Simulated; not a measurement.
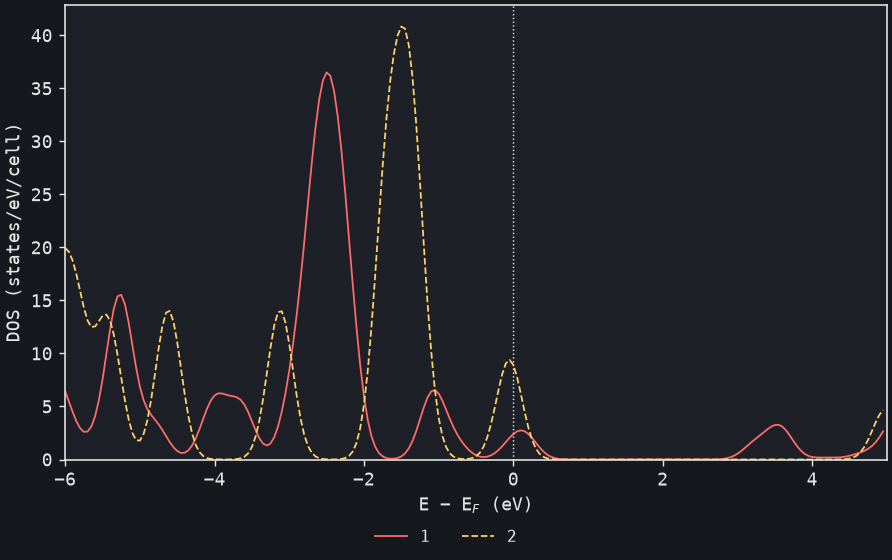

Densities of states of two runs on Cs$_{2}$TlHgF$_{6}$, space group Fm-3m, 10 atoms in the cell, each from its own Fermi level, built from the levels of each run's k mesh with Gaussians 0.4 eV wide, which blur the band edges.

Input of the base run:

```
crystal:
  lattice:
    - [0.0, 4.77554, 4.77554]
    - [4.77554, 0.0, 4.77554]
    - [4.77554, 4.77554, 0.0]
  atoms:
    - { symbol: Tl, position: [0.5, 0.5, 0.5] }
    - { symbol: Cs, position: [0.25, 0.25, 0.25] }
    - { symbol: Cs, position: [0.75, 0.75, 0.75] }
    - { symbol: F, position: [0.77, 0.23, 0.23] }
    - { symbol: F, position: [0.23, 0.77, 0.23] }
    - { symbol: F, position: [0.23, 0.77, 0.77] }
    - { symbol: F, position: [0.77, 0.23, 0.77] }
    - { symbol: F, position: [0.23, 0.23, 0.77] }
    - { symbol: F, position: [0.77, 0.77, 0.23] }
    - { symbol: Hg, position: [0.0, 0.0, 0.0] }
  symmetry: { tolerance: 0.0003 }
kpoints:
  mp_grid: { grid: [3, 3, 3], shift: [0, 0, 0] }
magnetization:
  spin_polarized: false
scf:
  occupations: { method: fermi_dirac, width: 0.0499 }
hamiltonian:
  pseudopotentials: { kind: paw }
  xc: pbesol
basis:
  ecutwfc: 420
output:
  forces: true
  stress: true
  eigenvalues: true
```

Command:
```bash
dft run input.yaml --threads 1 --pin off --max-ram 2560MiB --backend cpu --events-out ev --progress --plain --runs-dir out
```

The second run changes kpoints.mp_grid.grid from [3, 3, 3] to [1, 1, 1].

### Which curve is the changed run?

Curve 2. Both runs have no gap on their mesh. The coarser mesh has fewer levels, so its curve breaks up into taller, sparser peaks. The free energy rises by 186 meV an atom. The changed setting is too loose to trust, so the base run is the one to use.

On the base run: The structure was built from a prototype or by substitution, so it need not be a known phase. The electron count is odd and the run has no spin polarisation, so a magnetic state may lie lower. The atoms aren't at rest in this cell (largest force 0.8 eV/Å), so the relaxed material can differ. Spin-orbit coupling is left out, which matters for Tl and Hg.

Run times: of two timed runs behind this (inputs of 10 atoms), the shorter took 2.4 s of wall time and the longer 4.2 s, on one thread of Arm Neoverse V1. The hosts were shared, so the times are rough. The program was a development build.
